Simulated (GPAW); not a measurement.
# A Li chain with a Pt atom on top of one atom: transmission at several levels, part 2 of 2

Aim: T(E), conductance and thermopower of a Li chain with a Pt atom on top of one atom, and what cheaper settings cost in accuracy.

GPAW 26.7.0; GPAW LCAO, PAW setups; Landauer transmission from Green's functions with principal layers (ASE), zero bias.

So far, transmission at the Fermi level (one spin): step 2 (double-zeta polarised basis, PBE, GPAW) 0.103; step 3 (basis szp(dzp), PBE, GPAW) 0.113; step 4 (basis sz(dzp), PBE, GPAW) 0.0847; step 5 (LDA) 0.0837.

## 8. Grid spacing 0.22, density threshold 1e-06, functional revPBE

The real-space grid carries density and potential; a coarse one breaks translation symmetry along the lead and scatters electrons that should pass. The Hamiltonian is taken from the last density. The density threshold is one of the tests that end the cycle; the energy must settle too, so a loose value may not be the test that decides. The functional moves levels against the Fermi level.

This step: GPAW LCAO, PAW setups; Landauer transmission from Green's functions with principal layers (ASE), zero bias (GPAW 26.7.0).

Input file run.py:

```python
import json
import numpy as np
from ase import Atoms
from ase.transport.calculators import TransportCalculator
from gpaw import GPAW, FermiDirac
from gpaw.lcao.tools import get_lcao_hamiltonian
from scipy.linalg import eigh

# The junction with lead layers at both ends, along the third cell vector
device = Atoms(
    ['Li', 'Li', 'Li', 'Li', 'Li', 'Li', 'Pt', 'Li', 'Li', 'Li', 'Li', 'Li'],
    positions=[
        [4.50000, 4.50000, 1.47500],
        [4.50000, 4.50000, 4.42500],
        [4.50000, 4.50000, 7.37500],
        [4.50000, 4.50000, 10.32500],
        [4.50000, 4.50000, 13.27500],
        [4.50000, 4.50000, 16.22500],
        [6.95800, 4.50000, 16.22500],
        [4.50000, 4.50000, 19.17500],
        [4.50000, 4.50000, 22.12500],
        [4.50000, 4.50000, 25.07500],
        [4.50000, 4.50000, 28.02500],
        [4.50000, 4.50000, 30.97500]],
    cell=[[9.0, 0.0, 0.0], [0.0, 9.0, 0.0], [0.0, 0.0, 32.45]],
    pbc=True)

# One principal layer of the lead: the first 3 atoms of the device
lead = Atoms(
    ['Li', 'Li', 'Li'],
    positions=[
        [4.50000, 4.50000, 1.47500],
        [4.50000, 4.50000, 4.42500],
        [4.50000, 4.50000, 7.37500]],
    cell=[[9.0, 0.0, 0.0], [0.0, 9.0, 0.0], [0.0, 0.0, 8.85]],
    pbc=True)

settings = dict(mode='lcao', basis='dzp', xc='revPBE', h=0.22,
                occupations=FermiDirac(0.1), maxiter=250,
                mixer=dict(beta=0.1, nmaxold=8, weight=100.0),
                convergence=dict(density=1e-06))
energies = np.arange(-3, 3 + 1e-9, 0.075)
eta = 0.0001
n1, n2 = 1, 1
# k and -k transmit alike, so half of the mesh across the current serves
mesh = [(i, j) for i in range(n1) for j in range(n2) if (i, j) <= (-i % n1, -j % n2)]
weights = np.array([1 if (i, j) == (-i % n1, -j % n2) else 2 for i, j in mesh]) / (n1 * n2)

# [... helper functions left out ...]
fermi_lead = ground_state(lead, (1, 1, 13), 'lead.txt')
fermi_device = ground_state(device, (1, 1, 3), 'device.txt')
# [... loop over the mesh left out, but for ...]
        # Shift the lead onto the potential of the device's first layer
        shift = ((H[:, 0, 0] - H0[:, 0, 0]) / S0[0, 0]).real.mean()
# [...]
kT = 8.617333e-5 * 300
bias = [0.1, 0.2, 0.5, 1.0, 1.5, 2.0]
# [... integrals and printing left out ...]
```

Run with:

```sh
OMP_NUM_THREADS=1 OPENBLAS_NUM_THREADS=1 python run.py
```

What it wrote:

```text
basis functions: device 82, principal layer 15
Fermi level: lead -2.6983 eV, device -2.6484 eV; lead shifted by -0.0007 eV
largest coupling past the next layer 1.32e-08 eV, largest misfit of the first layer 0.024 eV
  E-E_F (eV)   T (one spin)  [channel counts left out]
    -3.000    1.1549e-15
    -2.925    1.1391e-15
    -2.850    1.1225e-15
    -2.775    1.1053e-15
    -2.700    1.0873e-15
    -2.625    1.0685e-15
    -2.550    1.0490e-15
    -2.475    1.0287e-15
    -2.400    1.0077e-15
    -2.325    9.8591e-16
    -2.250    9.6340e-16
    -2.175    9.4022e-16
    -2.100    9.1647e-16
    -2.025    8.9234e-16
    -1.950    8.6822e-16
    -1.875    8.4504e-16
[...]
2.475    2.5899e-09
     2.550    5.0955e-10
     2.625    7.6938e-11
     2.700    3.6866e-11
     2.775    1.3044e-11
     2.850    3.8777e-12
     2.925    5.2734e-13
     3.000    1.6851e-13
conductance at 300 K: 0.10363 G0 a cell; thermopower 13.78 uV/K
current from the zero-bias T(E) at 0.1 V: 0.79812 uA
current from the zero-bias T(E) at 0.2 V: 1.5688 uA
current from the zero-bias T(E) at 0.5 V: 3.5185 uA
current from the zero-bias T(E) at 1.0 V: 6.6177 uA
current from the zero-bias T(E) at 1.5 V: 19.745 uA
current from the zero-bias T(E) at 2.0 V: 36.194 uA
```

Wall time 34 s (1 thread of Arm Neoverse V1, shared host); peak memory 0.77 GiB.

Numbers from this step:

| Property | Result |
| --- | --- |
| conductance | 0.1036 G₀ |
| thermopower | 13.78 μV/K |
| largest coupling past the next principal layer | 1.32e-8 eV |
| largest misfit of the first principal layer | 0.02363 eV |
| shift that aligns the lead | -7.20e-4 eV |
| transmission at the Fermi level (one spin) | 0.1062 |

One spin. Transmission, zone mean against energy, zero at the Fermi level:

```tsv
energy (eV)	transmission, zone mean
-3.0000	0
-2.7750	0
-2.4750	0
-2.2500	0
-2.0250	0
-1.7250	0
-1.5000	0
-1.2750	0
-0.9750	0
-0.7500	0.0580
-0.6000	0.903
-0.5250	0.303
-0.2250	0.117
0.0000	0.106
0.2250	0.0342
0.5250	0.0995
0.7500	0.666
0.9750	0.947
1.2750	0.992
1.3500	0.993
1.5000	0.991
1.7250	0.972
2.0250	0.832
2.2500	0.434
2.4750	2.6e-9
2.7750	1.3e-11
3.0000	0
```

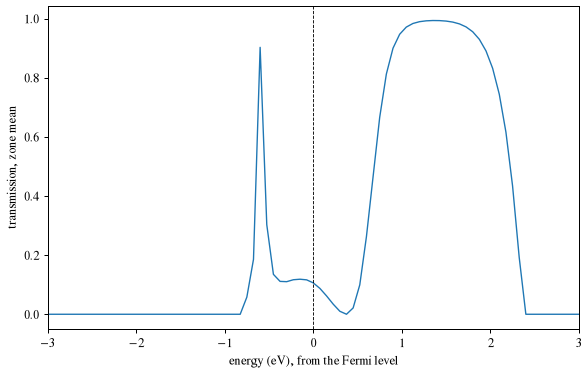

Transmission, zone mean, plotted against energy.

Not self-consistent under bias; the bias window is split evenly. Current through one cell, from the zero-bias transmission against bias:

```tsv
bias (V)	current through one cell, from the zero-bias transmission (μA)
0.100	0.798
0.200	1.57
0.500	3.52
1.000	6.62
1.500	19.7
2.000	36.2
```

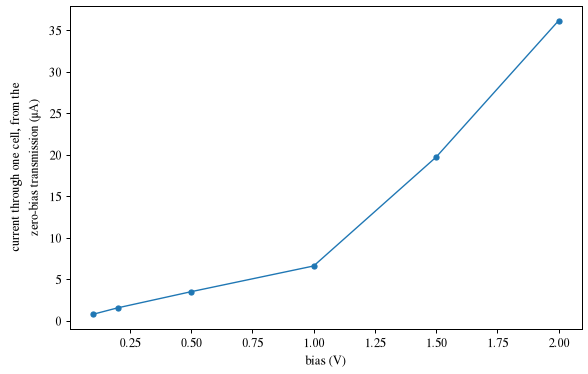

Current through one cell, from the zero-bias transmission against bias.

Transmission of the three most open eigenchannels against energy, zero at the Fermi level:

```tsv
energy (eV)	channel 1	channel 2 = channel 3
-0.9750	0	0
-0.7500	0.0580	0
-0.5250	0.303	0
-0.2250	0.117	0
0.0000	0.106	0
0.2250	0.0342	0
0.5250	0.0995	0
0.7500	0.666	0
0.9750	0.947	0
1.2750	0.992	0
1.5000	0.991	0
1.7250	0.972	0
2.0250	0.832	0
2.2500	0.434	0
2.4750	2.6e-9	0
```

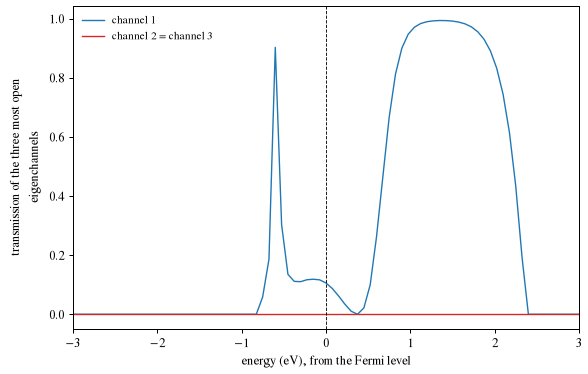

Transmission of the three most open eigenchannels, plotted against energy.

The conductance, 0.104 G₀, lies 3.1 % above that of the dzp run.

## 9. Density threshold 0.001, smearing 0.3

The Hamiltonian is taken from the last density. The density threshold is one of the tests that end the cycle; the energy must settle too, so a loose value may not be the test that decides. Smearing helps the SCF of a metal converge, but it blurs occupations at band edges near the Fermi level.

run.py, as its differences from that of step 8:

```diff
@@ -37,6 +37,6 @@
 
-settings = dict(mode='lcao', basis='dzp', xc='revPBE', h=0.22,
-                occupations=FermiDirac(0.1), maxiter=250,
+settings = dict(mode='lcao', basis='dzp', xc='PBE', h=0.2,
+                occupations=FermiDirac(0.3), maxiter=250,
                 mixer=dict(beta=0.1, nmaxold=8, weight=100.0),
-                convergence=dict(density=1e-06))
+                convergence=dict(density=0.001))
 energies = np.arange(-3, 3 + 1e-9, 0.075)
```

What it wrote:

```text
basis functions: device 82, principal layer 15
Fermi level: lead -2.6392 eV, device -2.6239 eV; lead shifted by -0.0006 eV
largest coupling past the next layer 1.27e-08 eV, largest misfit of the first layer 0.005 eV
  E-E_F (eV)   T (one spin)  [channel counts left out]
    -3.000    1.1480e-15
    -2.925    1.1319e-15
    -2.850    1.1151e-15
    -2.775    1.0975e-15
    -2.700    1.0792e-15
    -2.625    1.0602e-15
    -2.550    1.0403e-15
    -2.475    1.0197e-15
    -2.400    9.9841e-16
    -2.325    9.7639e-16
    -2.250    9.5378e-16
    -2.175    9.3076e-16
    -2.100    9.0777e-16
    -2.025    8.8594e-16
    -1.950    8.6918e-16
    -1.875    8.8493e-16
[...]
2.475    1.5019e-10
     2.550    1.2176e-10
     2.625    1.4687e-11
     2.700    5.9240e-12
     2.775    1.9760e-12
     2.850    3.6647e-13
     2.925    8.1103e-15
     3.000    9.4863e-13
conductance at 300 K: 0.078625 G0 a cell; thermopower 22.92 uV/K
current from the zero-bias T(E) at 0.1 V: 0.60677 uA
current from the zero-bias T(E) at 0.2 V: 1.1997 uA
current from the zero-bias T(E) at 0.5 V: 2.7881 uA
current from the zero-bias T(E) at 1.0 V: 5.5037 uA
current from the zero-bias T(E) at 1.5 V: 14.942 uA
current from the zero-bias T(E) at 2.0 V: 32.221 uA
```

The job ended after 31 s (1 thread; peak memory 0.99 GiB).

The run finished with changed settings (conv = 0.001 and width = 0.3); it serves as a test.

The two runs compared:

```tsv
quantity	this run	sound run	difference
conductance (G₀)	0.078625	0.10054	-0.0219
thermopower (μV/K)	22.921	15.141	7.78
largest coupling past the next principal layer (eV)	1.270e-8	1.280e-8	-1.0e-10
largest misfit of the first principal layer (eV)	0.0050536	0.022615	-0.0176
shift that aligns the lead (eV)	-6.207e-4	-5.697e-4	-5.1e-5
transmission at the Fermi level (one spin)	0.080152	0.10324	-0.0231
```

The two runs differ clearly in the thermopower: 22.9 μV/K against 15.1 μV/K.

## 10. Results

```
conductance                                        : 0.101 G₀
transmission at the Fermi level, mean of the spins : 0.103
thermopower                                        : 15.1 μV/K
```

In words: In the dzp basis the junction conducts 0.101 G₀ at 300 K, with T = 0.103 a spin at the Fermi level; the szp basis reaches that conductance within 10 %. At the Fermi level one eigenchannel carries the current (0.10). The positive thermopower says that the thermally weighted transmission is larger below the Fermi level, as for hole-like transport. Measured against the first run (dzp), the nearest curve is that of szp (r.m.s. 0.045) and the farthest that of sz (0.40). Over the compared runs wall time goes from 25 s (sz) to 35 s (dzp), on a shared host. The geometry was built from estimated bond lengths and not relaxed, so the numbers describe this model structure. The run had no spin polarisation, so a magnetic state, which chains and small molecules with open shells often have, wasn't tested. Spin-orbit coupling is left out, which matters for the heavy atoms here. An evenly spaced straight chain is an idealisation: free chains tend to dimerise, zigzag or, where a band edge lies near the Fermi level, turn magnetic. The currents use the zero-bias T(E) throughout, which holds only while the bias is small against the distance to the nearest feature. The energy step is wider than the thermal energy, so the conductance and thermopower rest on interpolation of T(E).

[Logs are printed without paths, hosts, clocks, repeated set-up lines and the standing remarks that a program may print on its own settings, such as how far it seeks lower states.]

[Hosts, paths, dates, database ids (printed as entryN), source tags and the programs' standing remarks are cut or masked in the printed files.]
